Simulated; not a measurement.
# CaTiO3 (model cell, started as cubic perovskite with Ti in the octahedra), mode at q = (0.25, -0.5, -0.5) of 202.7i cm⁻¹, pattern of space group no. 140: energy from the parent against largest atomic shift, fitted and tested on a withheld row

System: CaTiO3 (model cell, started as cubic perovskite with Ti in the octahedra), mode at q = (0.25, -0.5, -0.5) of 202.7i cm⁻¹, pattern of space group no. 140, 4 Ca, 4 Ti and 12 O in the cell. Cell as run: a = 5.433, b = 5.433, c = 8.590 Å, angles 71.6, 71.6, 90.0°, 20 atoms. From the study “CaTiO3 (model cell, started as cubic perovskite with Ti in the octahedra): a soft mode frozen in”.

Method: DFT PBEsol, scalar-relativistic, plane waves, PAW; PAW set soft_1. Settings shared by all rows: cutoff 420 eV. Each path keeps the symmetry of its pattern, so a lower phase may lie along a pattern not tried. The starting cell was built on a prototype and not taken from a measurement, so the phase need not exist.

Results; the value marked ? is withheld:

```csv
largest atomic shift (Å),energy from the parent (meV/atom)
0,0.00
0.04,?
0.08,-3.03
0.14,-8.86
0.22,-19.76
0.32,-33.90
0.45,-40.98
0.6,-8.59
```

Q: Fit the rows given and predict the energy from the parent at largest atomic shift = 0.04 Å.

**Law.** Measured from the parent, where it is zero, the energy is expanded in even powers of the amplitude, as for a mode whose two signs are alike. In symbols, E = c2 u² + c4 u⁴ + c6 u⁶, with energy from the parent in meV/atom.

**Fit.** Least squares on 6 rows gives c2 = -477.636, c4 = 1488.02 and c6 = -632.114.

```csv
largest atomic shift (Å),computed,fit,computed − fit
0.08,-3.03,-2.996,-0.034
0.14,-8.86,-8.795,-0.065
0.22,-19.76,-19.703,-0.057
0.32,-33.90,-33.986,0.086
0.45,-40.98,-40.952,-0.028
0.6,-8.59,-8.593,0.003
```

The quadratic term is negative, so the parent is unstable along this mode; the fit's minimum lies at u = 0.426 Å, 41.5 meV/atom down.

**Prediction.** At largest atomic shift = 0.04 Å the law predicts -0.760 meV/atom. The computed value is -0.77 meV/atom, 0.010 below the prediction. The row lies between zero, where the law vanishes, and the first fitted row, so this is an interpolation. The miss is smaller than the rms residual of the fit, 0.053.

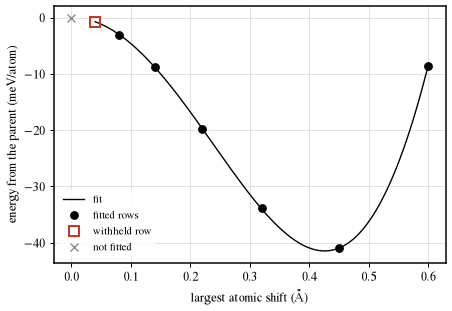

The rows, the fitted law and the withheld row.

Measured cost of this study's runs, whether or not they are used above (PBEsol, CaTiO3, cutoff 420 eV), all on 8 threads of Intel Xeon at 2.70GHz, shared host:

| run | atoms | k-mesh | q-mesh | runs | wall time |
| --- | --- | --- | --- | --- | --- |
| SCF | 5 | 6×6×6 | – | 1 | 0.92 s |
| cell relaxation | 5 | 8×8×8 | – | 2 | 3.1 to 4.8 s each |
| DFPT phonons | 5 | 8×8×8 | – | 1 | 43 s |
| DFPT phonons | 5 | 8×8×8 | 4×4×4 | 1 | 6.2 min |
| SCF | 10 | 8×8×8 | – | 24 | 2.5 to 7.9 s each |
| cell relaxation | 10 | 8×8×8 | – | 5 | 8.8 to 58 s each |
| DFPT phonons | 10 | 8×8×8 | – | 2 | 6.4 to 8.6 min each |
| cell relaxation | 10 | 6×6×6 | – | 1 | 6.2 s |
| DFPT phonons | 10 | 6×6×6 | – | 1 | 2.4 min |
| SCF | 20 | 6×6×6 | – | 8 | 11 to 14 s each |

[Logs are printed without paths, hosts, clocks, repeated set-up lines and the standing remarks that a program may print on its own settings, such as how far it seeks lower states.]

[Hosts, paths, dates, database ids (printed as entryN), source tags and the programs' standing remarks are cut or masked in the printed files.]
